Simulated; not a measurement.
## Si₂H₆ClF: nudged elastic band

System: Si₂H₆ClF.
Method: RKS LDA/def2-SVP.

It belongs to a series of runs on one base structure; here: band between the two ends. Figures and captions count atoms from 1; the log counts them from 0 in places.

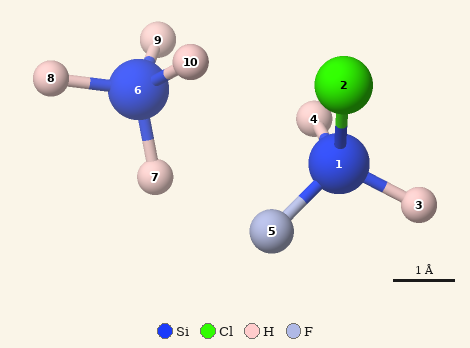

*The input geometry (ball-and-stick view, seen at a tilt; atoms are numbered from 1 in the order of the input).*

Input file
```yaml
crystal:
  periodic: [false, false, false]
  atoms:
    - { symbol: Si, position_ang: [0.457389, -0.066165, -0.029584] }
    - { symbol: Cl, position_ang: [1.203165, 0.069982, 1.869257] }
    - { symbol: H, position_ang: [1.594714, 0.000234, -1.001702] }
    - { symbol: H, position_ang: [-0.571814, 1.003751, -0.236738] }
    - { symbol: F, position_ang: [-0.26351, -1.501447, -0.202089] }
    - { symbol: Si, position_ang: [-2.972768, 0.074336, 1.248977] }
    - { symbol: H, position_ang: [-2.758318, -0.742153, 0.00451] }
    - { symbol: H, position_ang: [-4.062353, -0.54136, 2.085076] }
    - { symbol: H, position_ang: [-3.36372, 1.477657, 0.870359] }
    - { symbol: H, position_ang: [-1.690386, 0.119166, 2.042935] }
basis:
  gaussian: { orbitals: def2-SVP }
hamiltonian:
  xc: lda
neb:
  order_check: false
  images: 7
  f_tol: 0.05
  max_iterations: 60
  final_atoms:
    - { symbol: Si, position_ang: [-0.34610999, -0.1723647, -0.31992814] }
    - { symbol: Cl, position_ang: [-0.00080427, 1.03093232, 2.57045533] }
    - { symbol: H, position_ang: [0.57646355, -1.10221085, 0.41769163] }
    - { symbol: H, position_ang: [0.2394109, 1.20407007, -0.44462052] }
    - { symbol: F, position_ang: [-0.53934647, -0.76675878, -1.82708222] }
    - { symbol: Si, position_ang: [-2.46794843, -0.12876098, 0.67324876] }
    - { symbol: H, position_ang: [-3.45430606, -1.0083701, -0.0509252] }
    - { symbol: H, position_ang: [-2.36913283, -0.67006781, 2.09307145] }
    - { symbol: H, position_ang: [-3.02768962, 1.26519277, 0.78418482] }
    - { symbol: H, position_ang: [-1.03813778, 0.24233906, 2.75490509] }
  initial_path:
    images:
      - { positions_ang: [[0.457389, -0.066165, -0.029584], [1.203165, 0.069982, 1.869257], [1.594714, 0.000234, -1.001702], [-0.571814, 1.003751, -0.236738], [-0.26351, -1.501447, -0.202089], [-2.972768, 0.074336, 1.248977], [-2.758318, -0.742153, 0.00451], [-4.062353, -0.54136, 2.085076], [-3.36372, 1.477657, 0.870359], [-1.690386, 0.119166, 2.042935]] }
      - { positions_ang: [[0.34147738, -0.0522431, -0.02509927], [0.90651873, 0.06591768, 2.01879739], [1.5375317, -0.00372261, -0.87891087], [-0.60514702, 1.04385999, -0.30805641], [-0.38579185, -1.45738408, -0.27667203], [-2.82712613, 0.05503085, 1.13798764], [-2.86388896, -0.7912206, 0.0059618], [-3.65328888, -0.50749146, 2.11576015], [-3.25955923, 1.44325773, 0.82045196], [-1.61832676, 0.09799659, 2.04078064]] }
      - { positions_ang: [[0.22556576, -0.03832121, -0.02061454], [0.60987246, 0.06185336, 2.16833778], [1.4803494, -0.00767922, -0.75611974], [-0.63848003, 1.08396899, -0.37937481], [-0.50807371, -1.41332116, -0.35125506], [-2.68148425, 0.03572569, 1.02699827], [-2.96945991, -0.84028819, 0.00741359], [-3.24422475, -0.47362291, 2.14644431], [-3.15539845, 1.40885847, 0.77054491], [-1.54626752, 0.07682719, 2.03862629]] }
      - { positions_ang: [[0.10965414, -0.02439931, -0.01612981], [0.31322619, 0.05778904, 2.31787818], [1.4231671, -0.01163583, -0.63332861], [-0.67181305, 1.12407798, -0.45069322], [-0.63035556, -1.36925824, -0.4258381], [-2.53584238, 0.01642054, 0.91600891], [-3.07503087, -0.88935579, 0.00886539], [-2.83516063, -0.43975437, 2.17712846], [-3.05123768, 1.3744592, 0.72063787], [-1.47420828, 0.05565778, 2.03647193]] }
      - { positions_ang: [[-0.00625747, -0.01047741, -0.01164507], [0.01657991, 0.05372472, 2.46741857], [1.36598481, -0.01559244, -0.51053748], [-0.70514607, 1.16418697, -0.52201162], [-0.75263741, -1.32519532, -0.50042113], [-2.39020051, -0.00288462, 0.80501954], [-3.18060182, -0.93842338, 0.01031719], [-2.4260965, -0.40588582, 2.20781262], [-2.94707691, 1.34005993, 0.67073082], [-1.40214904, 0.03448837, 2.03431758]] }
      - { positions_ang: [[-0.0912206, -0.05094923, -0.08871584], [0.01223387, 0.29802662, 2.49317776], [1.16860449, -0.28724704, -0.27848021], [-0.46900682, 1.17415775, -0.50266385], [-0.69931468, -1.18558618, -0.8320864], [-2.40963749, -0.03435371, 0.77207685], [-3.24902788, -0.95591006, -0.00499341], [-2.41185559, -0.47193132, 2.17912733], [-2.96723008, 1.32134314, 0.69909432], [-1.31114622, 0.08645105, 2.21446446]] }
      - { positions_ang: [[-0.17618373, -0.09142105, -0.16578661], [0.00788782, 0.54232852, 2.51893695], [0.97122418, -0.55890165, -0.04642293], [-0.23286758, 1.18412852, -0.48331607], [-0.64599194, -1.04597705, -1.16375168], [-2.42907447, -0.0658228, 0.73913415], [-3.31745394, -0.97339674, -0.02030401], [-2.39761467, -0.53797682, 2.15044204], [-2.98738326, 1.30262635, 0.72745782], [-1.22014341, 0.13841372, 2.39461133]] }
      - { positions_ang: [[-0.26114686, -0.13189288, -0.24285737], [0.00354177, 0.78663042, 2.54469614], [0.77384386, -0.83055625, 0.18563435], [0.00327166, 1.19409929, -0.4639683], [-0.59266921, -0.90636791, -1.49541695], [-2.44851145, -0.09729189, 0.70619145], [-3.38588, -0.99088342, -0.03561461], [-2.38337375, -0.60402232, 2.12175674], [-3.00753644, 1.28390956, 0.75582132], [-1.12914059, 0.19037639, 2.57475821]] }
      - { positions_ang: [[-0.34610999, -0.1723647, -0.31992814], [-0.00080427, 1.03093232, 2.57045533], [0.57646355, -1.10221085, 0.41769163], [0.2394109, 1.20407007, -0.44462052], [-0.53934647, -0.76675878, -1.82708222], [-2.46794843, -0.12876098, 0.67324876], [-3.45430606, -1.0083701, -0.0509252], [-2.36913283, -0.67006781, 2.09307145], [-3.02768962, 1.26519277, 0.78418482], [-1.03813778, 0.24233906, 2.75490509]] }
```

Run on 2 threads of Arm Neoverse V1, 24 GiB of memory available, shared host.

Run as:
```bash
dft run input.yaml --threads 2 --pin off --max-ram 3072MiB --backend cpu --events-out ev --progress --plain --runs-dir out
```

Output
```
Engine: dft, aarch64-unknown-linux-gnu
Functional definition: SPW92
  exchange = slater_x
  correlation = pw_c
1083 factors; their error is unknown
mean field evaluation 1: about -30958.6834 eV, gradient 3.0e1 eV
mean field evaluation 2: about -30955.1513 eV, gradient 6.0e1 eV
mean field evaluation 4: about -30960.6616 eV, gradient 1.5e0 eV
mean field evaluation 8: about -30960.6670 eV, gradient 2.5e-2 eV
mean field evaluation 16: about -30960.5816 eV, gradient 2.8e-5 eV
mean field -30960.58158229 eV, -1137.7803873133 hartree, gradient 2.8e-5 eV, S^2 0.000000; 0 other end points of the search recorded, 0 dependent functions left out
the calculation of the forces begins
reference -30960.58161772 eV, -1137.7803886153 hartree; 30, 30 occupied and 68, 68 virtual orbitals, 1083 factors
1083 factors; their error is unknown
mean field -30959.74221831 eV, -1137.7495412558 hartree, gradient 2.5e-5 eV, S^2 0.000000; 0 other end points of the search recorded, 0 dependent functions left out
[... from here on the field's lines of each further geometry are left out, up to the last ...]
NEB iter   1: max|band force component| = 7.891e0 eV/Å  barrier→ = 4.6369 eV  barrier← = 3.7975 eV  Δτ_max = 0.2000 Å  (224 SCF iters)
NEB iter   2: max|band force component| = 3.375e0 eV/Å  barrier→ = 3.1250 eV  barrier← = 2.2856 eV  Δτ_max = 0.2000 Å  (216 SCF iters)
NEB iter   3: max|band force component| = 1.322e0 eV/Å  barrier→ = 2.6071 eV  barrier← = 1.7677 eV  Δτ_max = 0.2000 Å  (196 SCF iters)
NEB iter   4: max|band force component| = 9.343e-1 eV/Å  barrier→ = 2.4609 eV  barrier← = 1.6215 eV  Δτ_max = 0.1973 Å  (188 SCF iters)
NEB iter   5: max|band force component| = 6.751e-1 eV/Å  barrier→ = 2.3438 eV  barrier← = 1.5044 eV  Δτ_max = 0.2000 Å  (190 SCF iters)
NEB iter   6: max|band force component| = 8.247e-1 eV/Å  barrier→ = 2.1809 eV  barrier← = 1.3415 eV  Δτ_max = 0.1007 Å  (202 SCF iters)
NEB iter   7: max|band force component| = 8.618e-1 eV/Å  barrier→ = 2.1646 eV  barrier← = 1.3252 eV  Δτ_max = 0.0505 Å  (192 SCF iters)
NEB iter   8: max|band force component| = 5.905e-1 eV/Å  barrier→ = 2.1349 eV  barrier← = 1.2955 eV  Δτ_max = 0.0503 Å  (191 SCF iters)
NEB iter   9: max|band force component| = 4.049e-1 eV/Å  barrier→ = 2.0960 eV  barrier← = 1.2567 eV  CI = image 4  Δτ_max = 0.0503 Å  (190 SCF iters)
NEB iter  10: max|band force component| = 3.810e-1 eV/Å  barrier→ = 2.0743 eV  barrier← = 1.2349 eV  CI = image 4  Δτ_max = 0.0999 Å  (188 SCF iters)
NEB iter  11: max|band force component| = 3.833e-1 eV/Å  barrier→ = 2.0244 eV  barrier← = 1.1850 eV  CI = image 4  Δτ_max = 0.1999 Å  (191 SCF iters)
NEB iter  12: max|band force component| = 3.551e-1 eV/Å  barrier→ = 1.9399 eV  barrier← = 1.1005 eV  CI = image 4  Δτ_max = 0.2000 Å  (196 SCF iters)
NEB iter  13: max|band force component| = 3.755e-1 eV/Å  barrier→ = 1.8721 eV  barrier← = 1.0327 eV  CI = image 4  Δτ_max = 0.2000 Å  (193 SCF iters)
NEB iter  14: max|band force component| = 4.857e-1 eV/Å  barrier→ = 1.8238 eV  barrier← = 0.9844 eV  CI = image 4  Δτ_max = 0.1001 Å  (192 SCF iters)
NEB iter  15: max|band force component| = 4.430e-1 eV/Å  barrier→ = 1.8107 eV  barrier← = 0.9713 eV  CI = image 4  Δτ_max = 0.0987 Å  (186 SCF iters)
NEB iter  16: max|band force component| = 2.662e-1 eV/Å  barrier→ = 1.8032 eV  barrier← = 0.9638 eV  CI = image 4  Δτ_max = 0.0990 Å  (187 SCF iters)
NEB iter  17: max|band force component| = 1.938e-1 eV/Å  barrier→ = 1.7973 eV  barrier← = 0.9579 eV  CI = image 4  Δτ_max = 0.0997 Å  (188 SCF iters)
NEB iter  18: max|band force component| = 1.308e-1 eV/Å  barrier→ = 1.7888 eV  barrier← = 0.9495 eV  CI = image 4  Δτ_max = 0.0989 Å  (188 SCF iters)
NEB iter  19: max|band force component| = 8.462e-2 eV/Å  barrier→ = 1.7843 eV  barrier← = 0.9449 eV  CI = image 4  Δτ_max = 0.1009 Å  (187 SCF iters)
NEB iter  20: max|band force component| = 1.078e-1 eV/Å  barrier→ = 1.7828 eV  barrier← = 0.9435 eV  CI = image 4  Δτ_max = 0.0502 Å  (186 SCF iters)
NEB iter  21: max|band force component| = 1.068e-1 eV/Å  barrier→ = 1.7823 eV  barrier← = 0.9430 eV  CI = image 4  Δτ_max = 0.0434 Å  (186 SCF iters)
NEB iter  22: max|band force component| = 7.716e-2 eV/Å  barrier→ = 1.7820 eV  barrier← = 0.9427 eV  CI = image 4  Δτ_max = 0.0501 Å  (179 SCF iters)
the calculation of the forces begins
reference -30959.72902546 eV, -1137.7490564276 hartree; 30, 30 occupied and 68, 68 virtual orbitals, 1083 factors
1083 factors; their error is unknown
mean field evaluation 1344: about -30958.8877 eV, gradient 2.5e-1 eV
mean field -30958.79965135 eV, -1137.7149025589 hartree, gradient 1.7e-5 eV, S^2 0.000000; 1 other end points of the search recorded, 0 dependent functions left out
the calculation of the forces begins
reference -30958.79968354 eV, -1137.7149037418 hartree; 30, 30 occupied and 68, 68 virtual orbitals, 1083 factors
NEB iter  23: max|band force component| = 4.691e-2 eV/Å  barrier→ = 1.7819 eV  barrier← = 0.9426 eV  CI = image 4  Δτ_max = 0.0000 Å  (354 SCF iters)
```

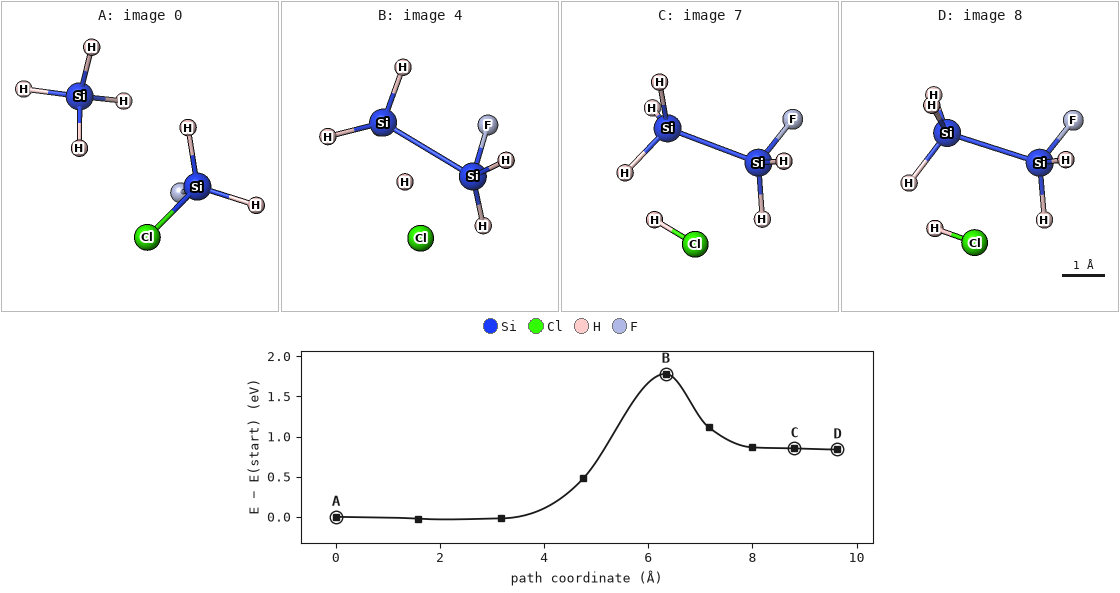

*Images of the last band (counted from 0; ball-and-stick, seen at a tilt) above the energy along the path; the line is a cubic interpolation that uses the forces.*

The highest image is number 4, 1.782 eV above the start and 0.943 eV above the end (the climbing image); the end lies 0.839 eV above the start. The path is 9.63 Å long. The band converged in 23 iterations.

```
Total energy: -30958.79968354 eV, -1137.7149037418 hartree
Atom 0 at    -0.200778     0.129356     0.066151 Å, force    -0.010972    -0.011700    -0.046899 eV/Å
Atom 1 at     0.514721     0.550094     2.363485 Å, force     0.007741     0.003640     0.018266 eV/Å
Atom 2 at     0.727268    -1.036905     0.067463 Å, force     0.000370     0.001688     0.003944 eV/Å
Atom 3 at     0.176325     1.539515    -0.235363 Å, force    -0.000970    -0.003036     0.000111 eV/Å
Atom 4 at    -1.163204    -0.234300    -1.243889 Å, force     0.013993     0.010661     0.019914 eV/Å
Atom 5 at    -2.559317    -0.242717     0.967300 Å, force     0.003614     0.004389     0.015841 eV/Å
Atom 6 at    -2.769834    -1.634969     0.457925 Å, force     0.000193    -0.002393    -0.001120 eV/Å
Atom 7 at    -2.953362    -0.147314     2.419728 Å, force     0.001701    -0.000882    -0.005616 eV/Å
Atom 8 at    -3.246833     0.822644     0.170241 Å, force    -0.000942    -0.000221    -0.000963 eV/Å
Atom 9 at    -0.952588     0.148596     1.617960 Å, force    -0.014727    -0.002147    -0.003477 eV/Å
Dipole moment:    -0.294868    -0.072121    -0.104142 e Å
this run last wrote the band of iteration 23 to [file]
```

The last band as extended XYZ (Å, eV, eV/Å)
```
10
Properties=species:S:1:pos:R:3:forces:R:3 image=0 energy=-30960.58158
Si    0.4574   -0.0662   -0.0296    0.0158   0.0002  -0.0170
Cl    1.2032    0.0700    1.8693    0.0060  -0.0039  -0.0096
H     1.5947    0.0002   -1.0017   -0.0149   0.0030   0.0188
H    -0.5718    1.0038   -0.2367    0.0023   0.0041   0.0034
F    -0.2635   -1.5014   -0.2021    0.0025  -0.0010   0.0035
Si   -2.9728    0.0743    1.2490   -0.0010  -0.0110   0.0161
H    -2.7583   -0.7422    0.0045   -0.0024   0.0012   0.0114
H    -4.0624   -0.5414    2.0851    0.0104   0.0054  -0.0084
H    -3.3637    1.4777    0.8704    0.0054   0.0020  -0.0042
H    -1.6904    0.1192    2.0429   -0.0242   0.0000  -0.0140
10
Properties=species:S:1:pos:R:3:forces:R:3 image=1 energy=-30960.60476
Si    0.4901    0.1368   -0.0169    0.0010   0.0103   0.0029
Cl    1.2861   -0.2176    1.8317    0.0006  -0.0066  -0.0016
H     1.5860    0.0822   -1.0342    0.0005  -0.0008  -0.0011
H    -0.2670    1.4273   -0.0012    0.0157   0.0165   0.0053
F    -0.5652   -1.0415   -0.3642   -0.0101   0.0179  -0.0065
Si   -2.9906   -0.1092    1.2438   -0.0020  -0.0086   0.0000
H    -3.1276   -1.3645    0.4347   -0.0127  -0.0217   0.0150
H    -4.1481    0.0138    2.1975   -0.0033   0.0168   0.0039
H    -2.9869    1.0884    0.3307    0.0119  -0.0144  -0.0178
H    -1.7045   -0.1215    2.0290   -0.0015  -0.0093   0.0000
10
Properties=species:S:1:pos:R:3:forces:R:3 image=2 energy=-30960.60137
Si    0.6324    0.3011   -0.1394   -0.0236  -0.0040  -0.0251
Cl    1.0200    0.1456    1.8597    0.0061  -0.0066   0.0144
H     1.6625   -0.4734   -0.8981    0.0008   0.0054  -0.0040
H     0.5505    1.7448   -0.5204    0.0047   0.0066   0.0005
F    -0.8101   -0.3762   -0.4422    0.0239  -0.0034   0.0087
Si   -3.0893   -0.2936    1.3526   -0.0031   0.0062  -0.0062
H    -3.2291   -1.4665    0.4247   -0.0008  -0.0028   0.0010
H    -4.2674   -0.2664    2.2907   -0.0100   0.0023   0.0015
H    -3.0721    0.9888    0.5660    0.0009  -0.0040   0.0016
H    -1.8249   -0.4102    2.1574    0.0010   0.0004   0.0077
10
Properties=species:S:1:pos:R:3:forces:R:3 image=3 energy=-30960.10376
Si    0.3559    0.2862   -0.0091    0.3221   0.0566  -0.0464
Cl    0.7247    0.4620    2.0252    0.1001   0.0342  -0.1737
H     1.1301   -0.9267   -0.3882    0.2164   0.0596  -0.1744
H     0.6627    1.6501   -0.5136    0.2504   0.0286  -0.1981
F    -1.0970   -0.0060   -0.6978    0.0445   0.0270   0.2896
Si   -2.8558   -0.3177    1.2153   -0.1470  -0.0307   0.1393
H    -2.9360   -1.6020    0.4395   -0.0753  -0.0040   0.0467
H    -3.6102   -0.4137    2.5052   -0.3615  -0.0716   0.0345
H    -3.3460    0.8406    0.3926   -0.0571  -0.0201   0.0571
H    -1.4560   -0.0789    1.6820   -0.2926  -0.0794   0.0254
10
Properties=species:S:1:pos:R:3:forces:R:3 image=4 energy=-30958.79965
Si   -0.2008    0.1294    0.0662   -0.0110  -0.0117  -0.0469
Cl    0.5147    0.5501    2.3635    0.0077   0.0036   0.0183
H     0.7273   -1.0369    0.0675    0.0004   0.0017   0.0039
H     0.1763    1.5395   -0.2354   -0.0010  -0.0030   0.0001
F    -1.1632   -0.2343   -1.2439    0.0140   0.0107   0.0199
Si   -2.5593   -0.2427    0.9673    0.0036   0.0044   0.0158
H    -2.7698   -1.6350    0.4579    0.0002  -0.0024  -0.0011
H    -2.9534   -0.1473    2.4197    0.0017  -0.0009  -0.0056
H    -3.2468    0.8226    0.1702   -0.0009  -0.0002  -0.0010
H    -0.9526    0.1486    1.6180   -0.0147  -0.0021  -0.0035
10
Properties=species:S:1:pos:R:3:forces:R:3 image=5 energy=-30959.46470
Si   -0.3742    0.0224   -0.1274   -0.1376  -0.0496  -0.1648
Cl    0.4203    0.5525    2.6461   -0.0346   0.0169   0.1585
H     0.6286   -1.0482    0.1869   -0.0573   0.0383   0.0248
H     0.1971    1.4093   -0.1636   -0.0387  -0.0501   0.0302
F    -0.9922   -0.3003   -1.6079    0.0779  -0.0165  -0.2502
Si   -2.5220   -0.2032    0.8271    0.0366  -0.0022  -0.0621
H    -2.9174   -1.5955    0.4234   -0.0741  -0.0019  -0.0054
H    -2.7978   -0.0396    2.3064    0.1503   0.0181  -0.0394
H    -3.3112    0.8366    0.0827   -0.0748  -0.0238  -0.0020
H    -0.7587    0.2598    2.0774    0.1523   0.0708   0.3103
10
Properties=species:S:1:pos:R:3:forces:R:3 image=6 energy=-30959.71499
Si   -0.3743   -0.0469   -0.2838   -0.0139  -0.0091  -0.0350
Cl    0.3493    0.5051    2.7182   -0.0060   0.0016   0.0037
H     0.5510   -1.1301    0.1858   -0.0034  -0.0018  -0.0058
H     0.2438    1.3164   -0.1921    0.0001   0.0017  -0.0035
F    -0.7303   -0.3333   -1.8538    0.0234   0.0020  -0.0048
Si   -2.4995   -0.1623    0.6860    0.0094  -0.0013  -0.0118
H    -3.1088   -1.5163    0.4389   -0.0136   0.0001   0.0053
H    -2.5110    0.0436    2.1949    0.0294   0.0028  -0.0082
H    -3.3933    0.9009    0.1061   -0.0129  -0.0019   0.0066
H    -0.9544    0.3168    2.6508   -0.0125   0.0060   0.0535
10
Properties=species:S:1:pos:R:3:forces:R:3 image=7 energy=-30959.72899
Si   -0.3604   -0.1187   -0.3044    0.0011  -0.0047   0.0102
Cl    0.2098    0.8129    2.6565   -0.0110   0.0064   0.0008
H     0.5442   -1.1606    0.2894   -0.0003   0.0022   0.0012
H     0.2633    1.2446   -0.2977    0.0018   0.0031  -0.0037
F    -0.6391   -0.5264   -1.8607    0.0008  -0.0077  -0.0126
Si   -2.4881   -0.1468    0.6717    0.0034  -0.0051   0.0041
H    -3.2996   -1.3028    0.1492   -0.0051   0.0053  -0.0070
H    -2.4258   -0.3265    2.1823   -0.0008  -0.0106  -0.0024
H    -3.2373    1.1351    0.4244    0.0009   0.0074   0.0089
H    -0.9945    0.2830    2.7401    0.0092   0.0036   0.0004
10
Properties=species:S:1:pos:R:3:forces:R:3 image=8 energy=-30959.74222
Si   -0.3461   -0.1724   -0.3199   -0.0059   0.0016   0.0037
Cl   -0.0008    1.0309    2.5705    0.0130   0.0134  -0.0030
H     0.5765   -1.1022    0.4177   -0.0009  -0.0022  -0.0051
H     0.2394    1.2041   -0.4446    0.0029  -0.0009  -0.0002
F    -0.5393   -0.7668   -1.8271   -0.0001   0.0022   0.0025
Si   -2.4679   -0.1288    0.6732   -0.0046   0.0012  -0.0077
H    -3.4543   -1.0084   -0.0509    0.0078   0.0090   0.0056
H    -2.3691   -0.6701    2.0931   -0.0011   0.0022   0.0041
H    -3.0277    1.2652    0.7842    0.0035  -0.0142  -0.0030
H    -1.0381    0.2423    2.7549   -0.0146  -0.0123   0.0033
```

Summary

- outcome: converged
- highest image above the start: 1.782 eV
- highest image above the end: 0.943 eV
- wall time: 2.8 min (CPU time 5.4 min)
- peak memory: 0.13 GiB

Notes

Whether the highest image is a saddle point, and of what order, was not checked.
